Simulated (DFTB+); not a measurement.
**Run report: CHBOS, geometry relaxation**

The run: geometry relaxation of CHBOS, SMILES S=C1BO1. Method and program: GFN2-xTB, R-SCC, dispersion built in (DFTB+ 25.1).

The geometry comes from this level: GFN2-xTB.

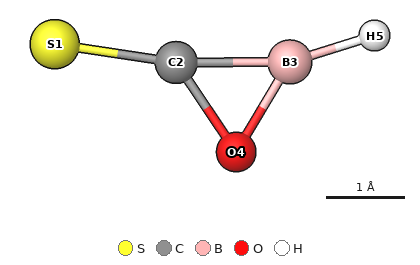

The input geometry (ball-and-stick view, seen on its broad side; atoms are numbered from 1 in the order of the input). Bond lengths as drawn: B–C 1.48 Å, B–H 1.15 Å, B–O 1.36 Å, C–O 1.40 Å and C–S 1.59 Å.

**Results in brief**

```csv
quantity,value
outcome,converged
total energy,−11.153164 hartree
basis functions,22
largest force,0.001 eV/Å
HOMO,−10.08 eV
LUMO,−8.58 eV
dipole moment,3.08 D
hardware,"1 thread of AMD EPYC (Zen 2), 64 GiB of memory available, shared host"
peak memory,0.072 GiB
```

**Notes**

Settings chosen away from the usual ones: gtol.

**Input file (dftb_in.hsd)**
```
Geometry = xyzFormat {
  <<< "geo.xyz"
}
Driver = GeometryOptimisation {
  Optimiser = Rational {}
  MaxSteps = 200
  Convergence = {
    GradElem = 1e-05
  }
  AppendGeometries = Yes
}
Hamiltonian = xTB {
  Method = "GFN2-xTB"
  SCCTolerance = 1e-08
}
Analysis = {
  PrintForces = Yes
}
Options = {
  WriteResultsTag = Yes
}
InputVersion = 25.1
```

**File geo.xyz**
```
5

S     -2.135960    -0.694370     0.180310
C     -0.628650    -0.193240     0.051290
B      0.676840     0.477300    -0.096480
O      0.595190    -0.862020     0.111170
H      1.492580     1.272340    -0.246290
```

Command:
```bash
dftb+ > output.log
```

**Output**
```
|  DFTB+ development version (commit: a23bfb2)

Reading input file 'dftb_in.hsd'
Parser version: 14

--------------------------------------------------------------------------------

Processed input in HSD format written to 'dftb_pin.hsd'

Starting initialization...
--------------------------------------------------------------------------------
OpenMP threads:              1
Chosen random seed:          1641526691
Current stacksize:           unlimited
Mode:                        Geometry optimisation relaxation
Self consistent charges:     Yes
SCC-tolerance:                 0.100000E-07
Max. scc iterations:                    100
Shell resolved Hubbard:      Yes
Spin polarisation:           No
Nr. of up electrons:            10.000000
Nr. of down electrons:          10.000000
Periodic boundaries:         No
Electronic solver:           Relatively robust
Mixer:                       Broyden mixer
Mixing parameter:                  0.200000
Nr. of chrg. vec. in memory:            100
Max. SCC-cycles:                        100
Max. nr. of geometry steps:             200
tblite library version:      0.3.0
-> parametrization:          GFN2-xTB
-> repulsion:                Yes
-> dispersion:               Yes
-> halogen bonding:          No
-> electrostatics:           Yes
   -> isotropic:             Yes
   -> anisotropic:           Yes
   -> third-order:           Yes
Electronic temperature:              0.950045E-03 H      0.258520E-01 eV
Initial charges:             Set automatically (system chrg:   0.000E+00)
Included shells:             S:  s, p, d
                             C:  s, p
                             B:  s, p
                             O:  s, p
                             H:  s
Extra options:
                             Mulliken analysis
                             Force calculation
Force type                   original

--------------------------------------------------------------------------------

***  Geometry step: 0

 iSCC Total electronic   Diff electronic      SCC error
    1   -0.11045504E+02    0.00000000E+00    0.14058406E+01
    2   -0.11212449E+02   -0.11045504E+02    0.10368171E+01
    3   -0.11240900E+02   -0.16694517E+00    0.62255200E+00
    4   -0.11243670E+02   -0.28450626E-01    0.19283179E+00
    5   -0.11243207E+02   -0.27704737E-02    0.67098987E-01
    6   -0.11243473E+02    0.46298866E-03    0.62927673E-01
    7   -0.11244612E+02   -0.26564918E-03    0.17140527E-01
    8   -0.11244710E+02   -0.11388764E-02    0.89713114E-02
    9   -0.11244800E+02   -0.98051519E-04    0.58639565E-02
   10   -0.11244796E+02   -0.90257040E-04    0.16451096E-02
   11   -0.11244795E+02    0.45234110E-05    0.71529281E-03
   12   -0.11244800E+02    0.16825521E-06    0.28101179E-03
   13   -0.11244799E+02   -0.45696752E-05    0.26312791E-03
   14   -0.11244798E+02    0.10934788E-05    0.55748407E-04
   15   -0.11244798E+02    0.10691703E-05    0.31816867E-04
   16   -0.11244798E+02   -0.14009217E-06    0.18987834E-04
   17   -0.11244798E+02   -0.34660392E-07    0.24615526E-05
   18   -0.11244798E+02   -0.70019063E-07    0.61021998E-06
   19   -0.11244798E+02    0.62821996E-08    0.17405368E-06
   20   -0.11244798E+02    0.12499655E-08    0.59862457E-07
   21   -0.11244798E+02    0.57875660E-09    0.28679632E-08

Total Energy:                      -11.1531644068 H         -303.4930 eV
Extrapolated to 0K:                -11.1531644068 H         -303.4930 eV
Total Mermin free energy:          -11.1531644068 H         -303.4930 eV
Force related energy:              -11.1531644068 H         -303.4930 eV

total energy  -1.1153164E+01 H       energy change -1.1153164E+01 H
gradient norm  1.8554469E-04 H/a0    max. gradient  1.0478745E-04 H/a0
step length    0.0000000E+00 a0      max. step      0.0000000E+00 a0

--------------------------------------------------------------------------------

***  Geometry step: 1

 iSCC Total electronic   Diff electronic      SCC error
    1   -0.11244800E+02    0.00000000E+00    0.12993478E-03
    2   -0.11244800E+02   -0.17586576E-05    0.56454988E-04
    3   -0.11244800E+02    0.95642587E-08    0.50229995E-04
    4   -0.11244800E+02    0.12217189E-06    0.28292083E-04
    5   -0.11244800E+02    0.14800742E-06    0.42991482E-05
    6   -0.11244800E+02    0.57484918E-07    0.16440115E-05
    7   -0.11244800E+02   -0.32964000E-07    0.72510799E-06
    8   -0.11244800E+02   -0.15581465E-07    0.17746855E-06
    9   -0.11244800E+02   -0.24154900E-08    0.39966301E-07
   10   -0.11244800E+02    0.12691839E-08    0.27147541E-07
   11   -0.11244800E+02    0.12232526E-09    0.17357447E-08

Total Energy:                      -11.1531644189 H         -303.4930 eV
Extrapolated to 0K:                -11.1531644189 H         -303.4930 eV
Total Mermin free energy:          -11.1531644189 H         -303.4930 eV
Force related energy:              -11.1531644189 H         -303.4930 eV

total energy  -1.1153164E+01 H       energy change -1.2039305E-08 H
gradient norm  6.3435837E-05 H/a0    max. gradient  4.8788240E-05 H/a0
step length    1.8554469E-04 a0      max. step      1.0478745E-04 a0

--------------------------------------------------------------------------------

***  Geometry step: 2

 iSCC Total electronic   Diff electronic      SCC error
    1   -0.11244797E+02    0.00000000E+00    0.72223993E-04
    2   -0.11244797E+02    0.22286296E-05    0.30654326E-04
    3   -0.11244797E+02    0.54395702E-07    0.16813886E-04
    4   -0.11244797E+02   -0.24251168E-07    0.10198572E-04
    5   -0.11244797E+02   -0.24047637E-07    0.18939974E-05
    6   -0.11244797E+02    0.14995081E-08    0.75284881E-06
    7   -0.11244797E+02    0.14472786E-07    0.33519385E-06
    8   -0.11244797E+02    0.69620469E-08    0.10434543E-06
    9   -0.11244797E+02    0.15479635E-08    0.16374917E-07
   10   -0.11244797E+02   -0.89070618E-09    0.11569743E-07
   11   -0.11244797E+02   -0.79047879E-12    0.14408809E-08

Total Energy:                      -11.1531644205 H         -303.4930 eV
Extrapolated to 0K:                -11.1531644205 H         -303.4930 eV
Total Mermin free energy:          -11.1531644205 H         -303.4930 eV
Force related energy:              -11.1531644205 H         -303.4930 eV

total energy  -1.1153164E+01 H       energy change -1.5984192E-09 H
gradient norm  2.5127629E-05 H/a0    max. gradient  1.2924446E-05 H/a0
step length    6.3435837E-05 a0      max. step      4.8788240E-05 a0

--------------------------------------------------------------------------------

***  Geometry step: 3

 iSCC Total electronic   Diff electronic      SCC error
    1   -0.11244797E+02    0.00000000E+00    0.94502635E-05
    2   -0.11244796E+02    0.81813016E-06    0.91487835E-05
    3   -0.11244796E+02    0.18413543E-07    0.72962361E-05
    4   -0.11244796E+02    0.20696080E-07    0.64572299E-06
    5   -0.11244796E+02    0.32609737E-07    0.41582290E-06
    6   -0.11244796E+02   -0.14482584E-08    0.10874026E-06
    7   -0.11244796E+02   -0.27190445E-08    0.57968334E-07
    8   -0.11244796E+02   -0.10291590E-08    0.14898258E-07
    9   -0.11244796E+02   -0.29515235E-09    0.34039244E-08

Total Energy:                      -11.1531644208 H         -303.4930 eV
Extrapolated to 0K:                -11.1531644208 H         -303.4930 eV
Total Mermin free energy:          -11.1531644208 H         -303.4930 eV
Force related energy:              -11.1531644208 H         -303.4930 eV

total energy  -1.1153164E+01 H       energy change -3.5009684E-10 H
gradient norm  1.4061870E-05 H/a0    max. gradient  8.6340086E-06 H/a0
step length    2.5127629E-05 a0      max. step      1.2924446E-05 a0

Geometry converged

--------------------------------------------------------------------------------
--------------------------------------------------------------------------------
SCC                                    +       0.03 ( 82.9%)       0.08 ( 90.9%)
--------------------------------------------------------------------------------
Missing                                +       0.01 ( 17.1%)       0.01 (  9.1%)
Total                                  =       0.04 (100.0%)       0.09 (100.0%)
--------------------------------------------------------------------------------
```

**File detailed.out**
```
Fermi distribution function

Geometry optimization step: 3

********************************************************************************
 iSCC Total electronic   Diff electronic      SCC error
    9   -0.11244796E+02   -0.29515235E-09    0.34039244E-08
********************************************************************************

 Total charge:    -0.00000000

 Atomic gross charges (e)
 Atom           Charge
    1      -0.18722837
    2       0.12842254
    3       0.33018414
    4      -0.25872708
    5      -0.01265124

Nr. of electrons (up):     20.00000000
Atom populations (up)
 Atom       Population
    1       6.18722837
    2       3.87157746
    3       2.66981586
    4       6.25872708
    5       1.01265124

l-shell populations (up)
 Atom Sh.   l       Population
    1   1   0       1.91111265
    1   2   1       4.26247254
    1   3   2       0.01364317
    2   1   0       1.09345787
    2   2   1       2.77811959
    3   1   0       0.88546534
    3   2   1       1.78435052
    4   1   0       1.72919333
    4   2   1       4.52953375
    5   1   0       1.01265124

Orbital populations (up)
 Atom Sh.   l   m       Population  Label
    1   1   0   0       1.91111265  s
    1   2   1  -1       1.81407782  p_y
    1   2   1   0       1.29215678  p_z
    1   2   1   1       1.15623794  p_x
    1   3   2  -2       0.00392132  d_xy
    1   3   2  -1       0.00190951  d_yz
    1   3   2   0       0.00082078  d_z2
    1   3   2   1       0.00018072  d_xz
    1   3   2   2       0.00681084  d_x2-y2
    2   1   0   0       1.09345787  s
    2   2   1  -1       1.11446251  p_y
    2   2   1   0       0.88595992  p_z
    2   2   1   1       0.77769716  p_x
    3   1   0   0       0.88546534  s
    3   2   1  -1       0.67245332  p_y
    3   2   1   0       0.28841257  p_z
    3   2   1   1       0.82348463  p_x
    4   1   0   0       1.72919333  s
    4   2   1  -1       1.55168578  p_y
    4   2   1   0       1.55618646  p_z
    4   2   1   1       1.42166151  p_x
    5   1   0   0       1.01265124  s

Fermi level:                        -0.3428500444 H           -9.3294 eV
Band energy:                       -11.2387431470 H         -305.8218 eV
TS:                                  0.0000000000 H            0.0000 eV
Band free energy (E-TS):           -11.2387431470 H         -305.8218 eV
Extrapolated E(0K):                -11.2387431470 H         -305.8218 eV
Input / Output electrons (q):     20.0000000000     20.0000000000

Energy H0:                         -11.2852572604 H         -307.0875 eV
Energy SCC:                          0.0404608221 H            1.1010 eV
Total Electronic energy:           -11.2447964384 H         -305.9865 eV
Repulsive energy:                    0.0939659892 H            2.5569 eV
Total energy:                      -11.1531644208 H         -303.4930 eV
Extrapolated to 0:                 -11.1531644208 H         -303.4930 eV
Total Mermin free energy:          -11.1531644208 H         -303.4930 eV
Force related energy:              -11.1531644208 H         -303.4930 eV

Non-constrained calculation

SCC converged

Full geometry written in geo_end.{xyz|gen}

Total Forces
    1     -0.000003334670     -0.000004140904     -0.000001396296
    2     -0.000008634009      0.000001113340      0.000004339296
    3      0.000002588621      0.000003202250     -0.000001258177
    4      0.000004142524      0.000001938136     -0.000001101227
    5      0.000005237533     -0.000002112823     -0.000000583596

Maximal derivative component:        0.863401E-05 au

Dipole moment:    1.01957831    0.63955353   -0.13321872 au
Dipole moment:    2.59150978    1.62558307   -0.33860823 Debye

Geometry converged
```

**Trajectory as extended XYZ (Å, eV, eV/Å), 4 frames, from step=0 to step=3**
```
5
Properties=species:S:1:pos:R:3 step=0 energy=-303.49307
S    -2.1360   -0.6944    0.1803
C    -0.6287   -0.1932    0.0513
B     0.6768    0.4773   -0.0965
O     0.5952   -0.8620    0.1112
H     1.4926    1.2723   -0.2463
5
Properties=species:S:1:pos:R:3 step=1 energy=-303.49307
S    -2.1360   -0.6944    0.1803
C    -0.6286   -0.1932    0.0513
B     0.6768    0.4773   -0.0965
O     0.5952   -0.8620    0.1112
H     1.4926    1.2724   -0.2463
5
Properties=species:S:1:pos:R:3 step=2 energy=-303.49307
S    -2.1360   -0.6944    0.1803
C    -0.6286   -0.1932    0.0513
B     0.6768    0.4773   -0.0965
O     0.5952   -0.8620    0.1112
H     1.4926    1.2724   -0.2463
5
Properties=species:S:1:pos:R:3 step=3 energy=-303.49307
S    -2.1360   -0.6944    0.1803
C    -0.6286   -0.1932    0.0513
B     0.6768    0.4773   -0.0965
O     0.5952   -0.8620    0.1112
H     1.4926    1.2724   -0.2463
```

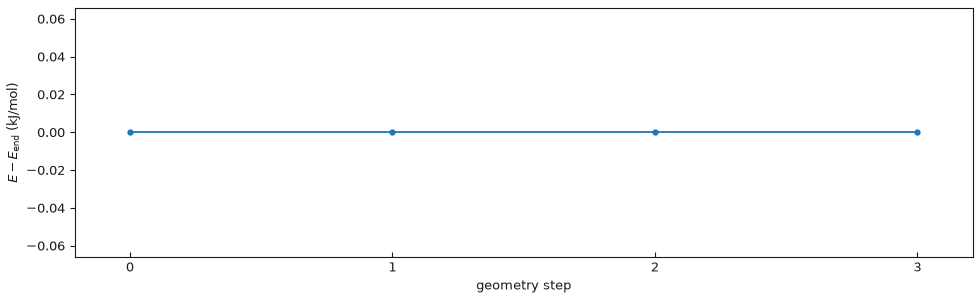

Progress of the relaxation, step by step (steps are counted from 0). No atom moves by more than 0.005 Å after the best rigid fit. Over 3 geometry steps the energy rises by next to nothing (0.0 kJ/mol).

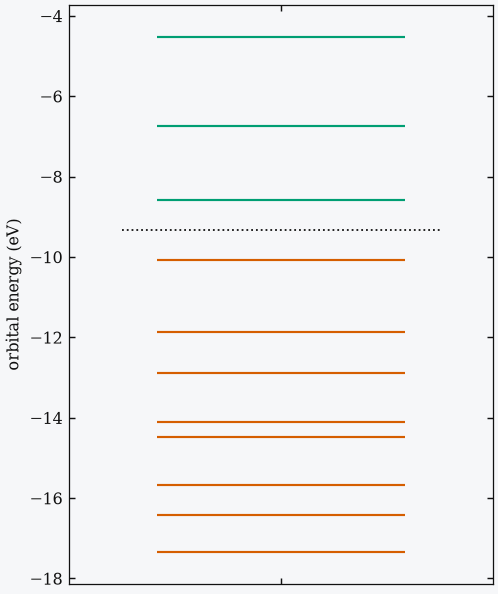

Orbital energies near the frontier; the dotted line parts filled from empty levels, and levels within 0.02 eV of each other stand side by side. Highest filled −10.08 eV, lowest empty −8.58 eV, 1.50 eV apart.

Time and hardware: the DFTB+ run behind this (5 atoms in its input) took 0.12 s of wall time on one thread of AMD EPYC 7R32 (Zen 2). The machine was shared with other jobs.
